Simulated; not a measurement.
# What Rb3N (model cell, started as BiF3 type) distorts into

Aim: this structure of Rb3N (model cell, started as BiF3 type) is to be tested for unstable modes, and one is followed downhill.

Method: DFT PBEsol, scalar-relativistic, plane waves, PAW.

The structure was built from a prototype and need not be the compound's stable phase.

### Step 1. Set-up

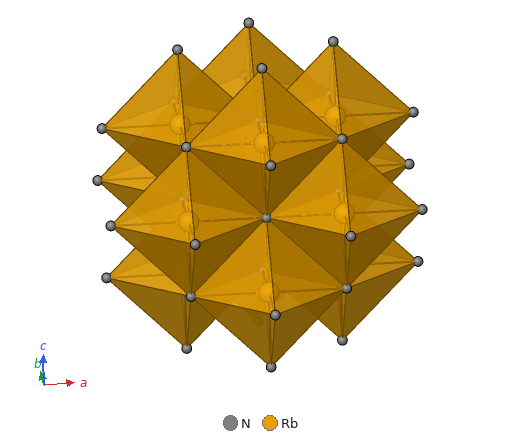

The starting structure, seen slightly off an axis (nitrogen grey, rubidium orange). This picture shows the conventional cell, with its axes. Some periodic images of atoms are drawn too.

### Step 2. Phonons on a q mesh

The cell comes from relaxations at this level that are not shown. Stability and thermal properties need the whole zone. Linear response on a 2×2×2 q mesh gives force constants as far as a supercell of that size would.

Input file input.yaml:

```yaml
crystal:
  lattice:
    - [0.0, 3.7842650156, 3.7842650156]
    - [3.7842650156, 0.0, 3.7842650156]
    - [3.7842650156, 3.7842650156, 0.0]
  atoms:
    - { symbol: "N", position: [0.0, 0.0, 0.0] }
    - { symbol: Rb, position: [0.25, 0.25, 0.25] }
    - { symbol: Rb, position: [0.75, 0.75, 0.75] }
    - { symbol: Rb, position: [0.5, 0.5, 0.5] }
kpoints:
  mp_grid: { grid: [8, 8, 8] }
hamiltonian:
  xc: pbesol
scf:
  occupations: { method: methfessel_paxton, width: 0.15 }
output:
  eigenvalues: true
phonons:
  method: dfpt
  qmesh: [2, 2, 2]
  temperatures: { t_max: 1000, t_step: 50 }
  qpath:
    path:
      - [[0.0, 0.0, 0.0], [0.5, 0.0, 0.5], [0.625, 0.25, 0.625]]
      - [[0.375, 0.375, 0.75], [0.0, 0.0, 0.0], [0.5, 0.5, 0.5], [0.5, 0.25, 0.75], [0.5, 0.0, 0.5]]
    npoints: 10
```

On the command line:

```sh
$ dft run input.yaml --threads 4 --pin off --max-ram 7168MiB --backend cpu --events-out ev --progress --plain --runs-dir out
```

Numbers of over 12 decimals in the logs are rounded to 6 here.

The log of the run:

```text
Warning: phonons: the dynamical matrix that this run interpolates holds no multipole term above the dipole-dipole one, and a site of this crystal is no centre of inversion, so its interpolated transverse optical and acoustic branches and sound speeds can stay off near Gamma, and the density of states and the thermodynamics with them. What a run solves at a wave vector of phonons.qpoints, Gamma apart, where the deck admits one, is free of this, and under fd what a larger phonons.supercell samples
Engine: dft, x86_64-unknown-linux-gnu
Pseudopotentials: kind: paw
Pseudopotential: N, paw, valence charge 5, recommended cutoff 420 eV (normal), N.paw
Pseudopotential: Rb, paw, valence charge 9, recommended cutoff 420 eV (normal), Rb.paw
Functional definition: PBEsol
  exchange = pbesol_x
  correlation = pbesol_c
Crystal: 4 atoms, lattice volume = 108.386 Å³
Basis set: ecut = 420 eV, 2085 PW (Γ), exchange–correlation on 72×72×72 points (8 copies of the dense FFT grid, shifted against one another)
Bands: 20, of which v1, the nominal top of the filled ones, is band 16 counted from 1 (15 counted from 0)
Symmetry: 48 space group operations
k-points: 29 of 512
Non-local potential: N, projectors of the file, l = 0: 2, l = 1: 2, l = 2: 1
Non-local potential: Rb, projectors of the file, l = 0: 3, l = 1: 2, l = 2: 2
PAW form: soft (Blöchl's): semilocal exchange-correlation on the pseudo side does not see the compensation charge
PAW frozen core: N, regenerated for the run's functional, and the local potential with it (the file was generated under x = pbe(κ = 0.804, μ = 0.219515), c = pbe(β = 0.066725))
PAW frozen core: Rb, regenerated for the run's functional, and the local potential with it (the file was generated under x = pbe(κ = 0.804, μ = 0.219515), c = pbe(β = 0.066725))
PAW one-centre angular grid: N, 110 points (default); XC on 64 Gauss nodes
PAW one-centre angular grid: Rb, 110 points (default); XC on 64 Gauss nodes
Initial density: superposition of atomic densities (neutral atoms: chi_scale 0, normalization atom), corrected by the library's trained network
Initial wavefunctions: pseudopotential atomic-orbital guess
Functional: x = pbesol(κ = 0.804, μ = 0.123457), c = pbesol(β = 0.046)
SCF iter   1: F=—  HF=-10026.298279 eV  |F-HF|=—  |Δ(HF+E_count)|=         —  Δρ=1.60e-2  dr2=4.90e-1  ethr=1.77e-3  ⟨swp⟩=8.4  Hψ=3127  notcnv=0
preconditioner: auto → Kerker (q_TF=auto, 2.226 Å⁻¹)  [metal: Δε(μ)=0.064 eV  Ē_g=12.248 eV  σ=0.150 eV  W_gap=0.33  n_scr=14 (ndim 8)  ℏωp=18.2 eV  f_vac=0.000  D(μ)=0.61/eV (n_scr^D=0)]
SCF iter   2: F=—  HF=-10026.255980 eV  |F-HF|=—  |Δ(HF+E_count)|=   4.23e-2  S|Δr|=    0.00e0  Δρ=1.06e-2  dr2=1.52e-1  ethr=1.53e-3  ⟨swp⟩=2.0  Hψ=1020  notcnv=0
preconditioner: auto → none  [insulator: Δε(μ)=0.129 eV  Ē_g=12.311 eV  σ=0.150 eV  W_gap=0.51  n_scr=14 (ndim 8)  ℏωp=18.2 eV  f_vac=0.000  D(μ)=0.89/eV (n_scr^D=0)  ε∞_Penn≈3.2]
SCF iter   3: F=—  HF=-10026.232218 eV  |F-HF|=—  |Δ(HF+E_count)|=   2.38e-2  S|Δr|=    0.00e0  Δρ=1.18e-3  dr2=2.32e-3  ethr=4.75e-4  ⟨swp⟩=2.0  Hψ=682  notcnv=0
SCF iter   4: F=—  HF=-10026.231595 eV  |F-HF|=—  |Δ(HF+E_count)|=   6.23e-4  S|Δr|=    0.00e0  Δρ=3.39e-4  dr2=9.20e-5  ethr=7.24e-6  ⟨swp⟩=2.1  Hψ=920  notcnv=0
SCF iter   5: F=—  HF=-10026.231614 eV  |F-HF|=—  |Δ(HF+E_count)|=   1.86e-5  S|Δr|=    0.00e0  Δρ=7.22e-5  dr2=8.48e-6  ethr=2.88e-7  ⟨swp⟩=2.0  Hψ=1032  notcnv=0
SCF iter   6: F=—  HF=-10026.231620 eV  |F-HF|=—  |Δ(HF+E_count)|=   6.11e-6  S|Δr|=    0.00e0  Δρ=2.49e-5  dr2=3.74e-7  ethr=2.65e-8  ⟨swp⟩=2.0  Hψ=872  notcnv=0
SCF iter   7: F=—  HF=-10026.231617 eV  |F-HF|=—  |Δ(HF+E_count)|=   2.64e-6  S|Δr|=    0.00e0  Δρ=6.93e-6  dr2=4.69e-8  ethr=1.17e-9  ⟨swp⟩=2.2  Hψ=965  notcnv=0
SCF iter   8: F=—  HF=-10026.231617 eV  |F-HF|=—  |Δ(HF+E_count)|=   1.56e-8  S|Δr|=    0.00e0  Δρ=1.61e-6  dr2=2.65e-9  ethr=1.46e-10  ⟨swp⟩=2.0  Hψ=1022  notcnv=0
SCF iter   9: F=—  HF=-10026.231617 eV  |F-HF|=—  |Δ(HF+E_count)|=  8.84e-10  S|Δr|=    0.00e0  Δρ=1.48e-7  dr2=2.17e-11  ethr=8.30e-12  ⟨swp⟩=2.3  Hψ=932  notcnv=0
SCF iter  10: F=-10026.231617 eV  HF=-10026.231617 eV  |F-HF|=3.64e-12  |Δ(HF+E_count)|=  7.28e-12  S|Δr|=    0.00e0  Δρ=8.48e-9  dr2=1.08e-13  ethr=1.00e-12  ⟨swp⟩=6.7  Hψ=3061  notcnv=0
the search or the solves at the SCF's close seem to have found levels that the self-consistency loop had missed (the run counts 1). By its estimate they hold under 1e-12 electrons; where the run keeps them, the occupations were computed again with them
SCF 1 converged in 10 iterations: F = -10026.231617 eV  dr2 = 1.08e-13
  greatest PAW one-centre occupation: 0.974 electrons in one spin orbital (limit 2), on the Rb atom at site 2 (counted from 0), in its partial waves of l = 0
Initial density: read from a saved state, or passed on in memory by an earlier SCF of this step, an earlier step, the calling program or the single point that the run made first
[...]
eigensolver tolerance schedule: the retry pair's looser diagonalisation over-reported the residual by 342268.41 of it (diagonalisation noise at an unbounded share of the residual, at the tolerance the schedule requests for it); recorded, not acted on — ethr = c·dr2/N_el stays at c = 1.0e-1
preconditioner: auto → Kerker (q_TF=auto, 2.226 Å⁻¹)  [metal: Δε(μ)=0.056 eV  Ē_g=12.297 eV  σ=0.150 eV  W_gap=0.30  n_scr=14 (ndim 8)  ℏωp=18.2 eV  f_vac=0.000  D(μ)=0.83/eV (n_scr^D=0)]
[...]
SCF 2 converged in 9 iterations: F = -10026.231617 eV  dr2 = 5.54e-12
k-points: 59 of 512 (irreducible under 8 space group operations, time reversal used)
[...]
SCF iter   1: F=—  HF=-10026.234427 eV  |F-HF|=—  |Δ(HF+E_count)|=         —  Δρ=1.61e-4  dr2=6.09e-5  ethr=3.79e-6  ⟨swp⟩=3.4  Hψ=8565  notcnv=0  defer=113
preconditioner: auto → none  [insulator: Δε(μ)=0.005 eV  Ē_g=12.296 eV  n_scr=14 (ndim 8)  ℏωp=18.2 eV  f_vac=0.000  ε∞_Penn≈3.2]
SCF iter   2: F=—  HF=-10026.234467 eV  |F-HF|=—  |Δ(HF+E_count)|=   4.05e-5  Δρ=4.57e-4  dr2=3.72e-4  ethr=1.90e-7  ⟨swp⟩=2.2  Hψ=1561  notcnv=0  defer=94
SCF iter   3: F=—  HF=-10026.234418 eV  |F-HF|=—  |Δ(HF+E_count)|=   4.87e-5  Δρ=9.24e-6  dr2=1.76e-7  ethr=1.90e-7  ⟨swp⟩=2.0  Hψ=1416  notcnv=0  defer=59
SCF iter   4: F=—  HF=-10026.234418 eV  |F-HF|=—  |Δ(HF+E_count)|=   8.83e-8  Δρ=1.93e-6  dr2=3.63e-9  ethr=5.49e-10  ⟨swp⟩=2.1  Hψ=1979  notcnv=0  defer=11
SCF iter   5: F=—  HF=-10026.234418 eV  |F-HF|=—  |Δ(HF+E_count)|=  3.44e-10  Δρ=7.05e-7  dr2=6.23e-10  ethr=1.13e-11  ⟨swp⟩=2.2  Hψ=2062  notcnv=0  defer=11
[...]
SCF iter   3: F=—  HF=-10026.231997 eV  |F-HF|=—  |Δ(HF+E_count)|=   1.56e-6  Δρ=6.07e-5  dr2=2.45e-6  ethr=1.41e-8
SCF iter   4: F=-10026.231997 eV  HF=-10026.231997 eV  |F-HF|=2.81e-8  |Δ(HF+E_count)|=   3.98e-7  Δρ=8.04e-6  dr2=2.07e-8  ethr=7.64e-9
SCF 1 converged in 4 iterations: F = -10026.231997 eV  dr2 = 2.07e-8
DFPT response loops at Γ: preconditioner auto → Resta (q_TF=auto, 2.226 Å⁻¹)  ε∞=35.5 (no band partly filled); β = 1.00, the filter's whole step (`scf.mixing.beta` (0.50) is not read by the response loops at its default; to damp them type it under 1.00, their step now; it binds the ground state too); Broyden in place of MSR1
NSCF: frozen V_eff on 29 k-points
NSCF: frozen V_eff on 59 k-points
DFPT response loops at q = (0, 0, 0) (fractional): preconditioner auto → Kerker (q_TF=auto, 2.226 Å⁻¹) (partly filled bands, converged f_vac=0.000); β = 1.00, the filter's whole step (`scf.mixing.beta` (0.50) is not read by the response loops under this deck's `scf.mixing.preconditioner`; to damp them name `kerker` or `kerker_dos`, under which they read `scf.mixing.beta`, and type it under 1.00, their step now; both keys bind the ground state too); Broyden in place of MSR1
NSCF: frozen V_eff on 300 k-points
DFPT response loops at q = (0, 0, -0.5) (fractional): mixed as the last ones told, above
NSCF: frozen V_eff on 190 k-points
DFPT response loops at q = (0, -0.5, -0.5) (fractional): mixed as the last ones told, above
SCF converged after 10 iterations
Stability not checked: this state was not tested for a lower state beside it, because cold or Methfessel-Paxton smearing, or corrected tetrahedra, fill the levels in a way that the test cannot read (fill_not_monotonic; see scf.lower_state_search)
Free energy (F): -10026.231617 eV
Harris-Foulkes:  -10026.231617 eV  (|F-HF|=3.64e-12)
Internal energy: -10026.240963 eV  (E = F + TS)
E sigma→0 (E₀):  -10026.233954 eV
Entropy (-TS):   0.009346 eV (2.337 meV/atom)
Fermi energy:    7.473029 eV
Step filling:    the computed levels leave a gap of 0.0046 eV = 0.0 smearing widths at the electron count; against every level under it full and every level over it empty, smearing changes F+E_penalty+E_count by +2.809 meV and its σ→0 estimate by +0.473 meV
--- Per-component energies (eV) ---
  E_band       = -183.878068
  E_kinetic    = 702.070262
  E_local      = -1577.375172  (includes V_loc(G=0)·N_el)
  E_nonlocal   = 570.298733
  E_hartree    = 368.562134
  E_xc         = -447.044403
  E_vxc        = -484.664147  (∫ρ·V_xc dr)
  E_paw        = -7828.547248  (= ΣΔE_a)
  E_vpaw       = -131.332081  (= ΣTr[D̂ρ^β])
  E_aug_tail   = 0.000077  (compensation charges beyond the density's cutoff)
  E_ewald      = -1814.604456
  E_core_change = 0.399111  (= ΣΔE_core)
  E_smearing   = 0.009346  (= −TS)
  E_closure    = -0.000000  (closes the sum)
  Σ components = -10026.231617   (vs F -10026.231617, Δ=0.00e0)
--- Band table (eV; the first three rows and the last of 29) ---
  k-point 0: bands = [... 12 lower, -3.1507, 7.1015, 7.1015, 7.1015, 7.4782, 8.8577, 8.8577, 11.7513]
  k-point 1: bands = [... 12 lower, -3.0896, 6.7625, 7.0641, 7.0641, 8.1038, 9.1034, 9.1034, 11.3964]
  k-point 2: bands = [... 12 lower, -2.9972, 6.6221, 7.0150, 7.0150, 9.0081, 9.7314, 9.7314, 10.7696]
  k-point 28: bands = [... 12 lower, -2.8859, 6.9775, 6.9775, 7.2984, 9.7949, 9.9423, 9.9423, 10.2637]
--- Phonons (Γ-DFPT): 3 representative perturbations + reference (Σ response iterations 9) ---
  ASR residual: 2.308e-5 → 0.000e0 eV/Å²; symmetrization residual: 7.669e-7 eV/Å²
  ASR residual per site (eV/Å²): 4.36e-6 5.95e-6 5.95e-6 2.31e-5
  Γ frequencies (cm⁻¹): -85.39 -85.39 -85.39 0.00 0.00 0.00 88.58 88.58 88.58 107.09 107.09 107.09
  Unit cell's response to a homogeneous field: 3 representative field directions (Σ response iterations 12)
  ε∞ (high-frequency dielectric tensor):
        9.262739     0.000000     0.000000
        0.000000     9.262739     0.000000
        0.000000     0.000000     9.262739
  ε⁰ (static dielectric tensor): not given — the deck does not say what the cell's rigid motions are, and on a molecule in a box or a wire the rigid rotations would enter the sum over the modes at Γ. For a crystal or a slab, whose only rigid motions are the translations, set phonons.rigid_motions: translations.
  Born effective charges Z* (e; rows j = field, columns β = displacement):
    site 0:
        -2.78204   -0.00000   -0.00000
         0.00000   -2.78204   -0.00000
         0.00000    0.00000   -2.78204
    site 1:
         0.80642    0.00000    0.00000
        -0.00000    0.80642   -0.00000
        -0.00000    0.00000    0.80642
    site 2:
         0.80642    0.00000    0.00000
        -0.00000    0.80642    0.00000
         0.00000   -0.00000    0.80642
    site 3:
         1.16920   -0.00000    0.00000
         0.00000    1.16920    0.00000
        -0.00000   -0.00000    1.16920
  Z* charge neutrality: 3.356e-3 e pre-enforcement
  solved inside a basis spanned on the 8×8×8 k-mesh, on 10×10×10 k-points transformed towards the longest dipole: ε∞ is read to err by 3.1e-2, Z* by 1.3e-2 e; Z* is corrected for what the basis lacks
  optical modes at Γ without the LO–TO term, one row a degenerate level:
      ω (cm⁻¹)  modes    IR ((D/Å)²/amu)
        -85.39      3            38.8647
         88.58      3             0.0000
        107.09      3             1.5398
  optical modes at Γ + LO–TO along q̂ = [1.0000, 0.0000, 0.0000]:
      ω (cm⁻¹)  modes    IR ((D/Å)²/amu)
        -85.39      2            25.9098
         88.58      3             0.0000
         98.53      1             1.0541
        107.09      2             1.0266
        151.93      1            12.4141
  optical modes at Γ + LO–TO along q̂ = [0.0000, 1.0000, 0.0000]:
      ω (cm⁻¹)  modes    IR ((D/Å)²/amu)
        -85.39      2            25.9098
         88.58      3             0.0000
         98.53      1             1.0541
        107.09      2             1.0266
        151.93      1            12.4141
  optical modes at Γ + LO–TO along q̂ = [0.0000, 0.0000, 1.0000]:
      ω (cm⁻¹)  modes    IR ((D/Å)²/amu)
        -85.39      2            25.9098
         88.58      3             0.0000
         98.53      1             1.0541
        107.09      2             1.0266
        151.93      1            12.4141
--- Phonons (arbitrary-q DFPT): 3 irreducible q on the 2×2×2 mesh ---
  q = [0.0000, 0.0000, 0.0000] (star 1, of the zone-centre solve; hermiticity 8.11e-7, symmetrization 4.82e-14): -85.39 -85.39 -85.39 0.00 0.00 0.00 88.58 88.58 88.58 107.09 107.09 107.09
  q = [0.0000, 0.0000, -0.5000] (star 4, 3 solved perturbations on 150 of 512 k-point pairs; hermiticity 2.34e-5, symmetrization 1.23e-5): -57.26 -57.26 -30.11 -30.11 20.60 49.28 81.88 81.88 114.92 114.92 120.60 177.60
  q = [0.0000, -0.5000, -0.5000] (star 3, 6 solved perturbations in 462 linear systems a pass and spin channel, the states on 95 of 512 k-point pairs; hermiticity 1.16e-6, symmetrization 1.44e-7): -90.12 -90.12 -38.36 -38.36 27.67 52.19 62.18 62.18 103.28 135.43 135.43 178.13
  sum rule: each row above includes the acoustic sum rule's correction from the zone centre's row sums; it moved no ω² by more than (0.29 cm⁻¹)²
  mesh force constants: q→R imaginary residual 3.41e-17; ASR residual 2.308e-5 → 0.000e0 eV/Å²; symmetrization residual 1.776e-15 eV/Å²
  interpolated dispersion: 63 rows × 12 modes
  density of states and harmonic sums: on the 14×14×14 q-mesh, interpolated from the force constants of a 2×2×2 supercell (with the dipole–dipole term)
  largest difference from the sums on the solved wave vectors: F 3.04e-2 eV, S 4.73e-5 and C_V 1.70e-5 eV/K
  zero-point energy: 0.046937 eV/cell   skipped modes (ω ≤ 0): 423, of them read as no rigid motion or as one in doubt: 420 (4.052e0 modes/cell left out, lowest -90.12 cm⁻¹)   left out of the sums: 3.38e-1 of the cell's modes: C_V's classical limit lies that fraction below 3 k_B per atom; for a crystal, a wire or a layer, F and S can be off by more, and a phonons.interpolated_qmesh denser along its periods is the remedy for the sampling
```

The job ended after 50 s (4 threads of Intel Xeon 6975P-C (Granite Rapids), shared host; peak memory 1.2 GiB; 2.8 min of CPU time).

This step gave:

- volume per atom: 27.10 Å³
- gap on the k-mesh: 0 eV
- sum-rule residual before enforcement: 2.31e-5 eV/Å²
- miss of the charge sum rule: 0.003356 e
- estimated error of the dielectric tensor: 0.03128
- estimated error of the Born charges: 0.01272 e
- lowest frequency on the path: -90.12 cm⁻¹
- point group: m-3m
- highest frequency on the path or at a solved wavevector: 178.1 cm⁻¹
- highest optical mode at the zone centre (no LO-TO term): 107.1 cm⁻¹
- lowest optical zone-centre mode: -85.39 cm⁻¹
- mean high-frequency dielectric constant: 9.263
- largest Born charge (third of the trace): -2.782 e
- top of the zone-centre spectrum with the field: 151.9 cm⁻¹
- lowest mode on the q mesh (acoustic modes at Γ apart): -90.12 cm⁻¹

Frequencies (cm⁻¹) solved at each irreducible wavevector; negative means imaginary. Frequencies by wavevector, by row:

```csv
q in reciprocal lattice units,star,mode 1,mode 2,mode 3,mode 4,mode 10,mode 11,mode 12
0 0 0,1,-85.4,-85.4,-85.4,0,107.1,107.1,107.1
0 0 -0.5,4,-57.3,-57.3,-30.1,-30.1,114.9,120.6,177.6
0 -0.5 -0.5,3,-90.1,-90.1,-38.4,-38.4,135.4,135.4,178.1
```

Interpolated from a 2×2×2 q mesh. Phonon branches along the path, in cm⁻¹:

```csv
point,branch 1,branch 2,branch 3,branch 4,branch 9,branch 10,branch 11,branch 12
Γ,-85,-85,0,0,98,107,107,152
X,-90,-90,-38,-38,103,135,135,178
U,-81,-47,-35,-26,112,131,136,159
jump to K,-81,-47,-35,-26,112,131,136,159
Γ,-85,-85,0,0,98,107,107,152
L,-57,-57,-30,-30,115,115,121,178
W,-78,-38,-38,-34,109,131,145,145
X,-90,-90,-38,-38,103,135,135,178
```

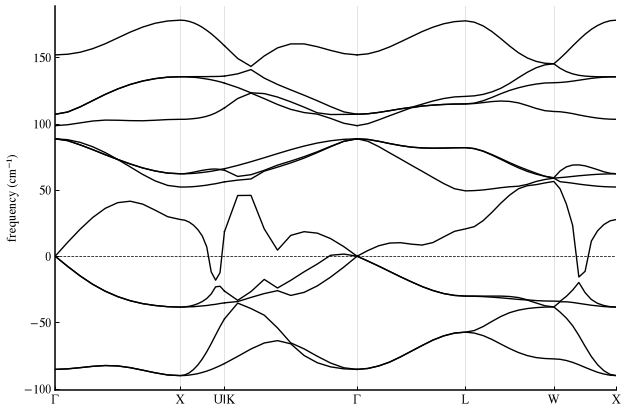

Phonon branches along the path.

Symmetry leaves 3 wavevectors to solve. The lowest mode among them, the acoustic zeros apart, lies at q = (0, -0.5, -0.5) and is imaginary, 90.1i cm⁻¹, so the energy falls along it.

### Step 3. The mode frozen in, largest atomic shift 0 Å

The mode followed lies at Γ with frequency 85.4i cm⁻¹ and is 3-fold degenerate, one of the unstable modes though not the softest. At small amplitude the distorted cell has space group no. 44 by a symmetry search on the positions. The undistorted cell that holds it gives the zero of energy on the same k mesh.

input.yaml, the sections that differ from step 2:

```yaml
output:
  forces: true
  stress: true
  eigenvalues: true
# crystal, kpoints, hamiltonian, scf: as in step 2
# phonons: removed
```

The log of the run:

```text
[...]
Crystal: 4 atoms, lattice volume = 108.386 Å³
Basis set: ecut = 420 eV, 2085 PW (Γ), exchange–correlation on 72×72×72 points (8 copies of the dense FFT grid, shifted against one another)
Bands: 20, of which v1, the nominal top of the filled ones, is band 16 counted from 1 (15 counted from 0)
Symmetry: 48 space group operations
[...]
k-points: 29 of 512
[...]
P = ⅓ Tr σ = -0.0093 GPa (-0.093 kbar)
--- Band table (eV; the first three rows and the last of 29) ---
  k-point 0: bands = [... 12 lower, -3.1507, 7.1015, 7.1015, 7.1015, 7.4782, 8.8577, 8.8577, 11.7514]
  k-point 1: bands = [... 12 lower, -3.0896, 6.7625, 7.0641, 7.0641, 8.1038, 9.1034, 9.1034, 11.3964]
  k-point 2: bands = [... 12 lower, -2.9972, 6.6221, 7.0150, 7.0150, 9.0081, 9.7314, 9.7314, 10.7696]
  k-point 28: bands = [... 12 lower, -2.8859, 6.9775, 6.9775, 7.2984, 9.7949, 9.9424, 9.9424, 10.2637]
[key lines of the parts left out:]
SCF converged after 7 iterations
Free energy (F): -10026.231617 eV
Fermi energy:    7.473025 eV
```

The job ended after 0.71 s (4 threads; peak memory 0.44 GiB).

Numbers from this step:

```yaml
pressure: -0.009275 GPa
energy_from_the_undistorted_cell: 0 meV/atom
```

The run ends at a pressure of -0.01 GPa.

(Continued in part 2 of 3.)

[Logs are printed without paths, hosts, clocks, repeated set-up lines and the standing remarks that a program may print on its own settings, such as how far it seeks lower states.]

[Hosts, paths, dates, database ids (printed as entryN), source tags and the programs' standing remarks are cut or masked in the printed files.]
